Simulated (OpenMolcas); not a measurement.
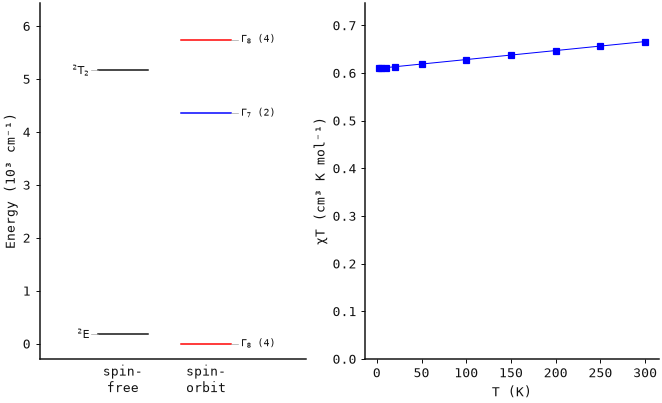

Levels of a 3d ion of charge +2 as a dopant in Cs₂NaYF₆, a cluster with its 6 nearest F⁻ at 2.178 Å (octahedron) embedded in model potentials and point charges; the geometry was set, not optimised. Labels give the representation in O, Td, D4 or D3 as the site allows (double group for half-integer spin) where it could be assigned and, in brackets, the degeneracy; spin-free states, where drawn, share the zero of the spin-orbit levels. The calculation used state-averaged SS-CASPT2, IPEA shift 0.25, imaginary shift 0.1 hartree, the open shell active, basis ANO-RCC-VTZP on the metal and ANO-RCC-VDZP on the ligands, DKH2 scalar Hamiltonian, spin-orbit coupling by RASSI with atomic mean-field integrals (OpenMolcas). Powder susceptibility by Van Vleck's formula.

Which ion is the dopant?

Cu²⁺ (3d⁹). The ground level is Γ₈, 4-fold degenerate, 100 % from states of spin multiplicity 2. The next level lies at 4,350 cm⁻¹ (Γ₇). The lowest spin-free state is ²E, from the free-ion D term; of the same spin there follows at 4,980 cm⁻¹ (²T₂) above it. A ligand-field fit to the spin-free states gives |10Dq| = 4,980 cm⁻¹. χT is 0.610 cm³ K mol⁻¹ at 2 K and 0.666 at 300 K, an effective moment of 2.31 μB.

Caveat: orbital doublet at a regular site, Jahn-Teller distortion not allowed for; single d shell for a late 3d ion, CASPT2 field may be too large; the geometry is set by hand, with no relaxation and no charge compensation.

Run time: the OpenMolcas run behind this (15 atoms in its input) took 25 s of wall time on one thread of Arm Neoverse V1. Launch command: `OMP_NUM_THREADS=1 MOLCAS_MEM=2457 MOLCAS_PROJECT=a pymolcas a.inp > a.log`. The host was shared with other jobs.
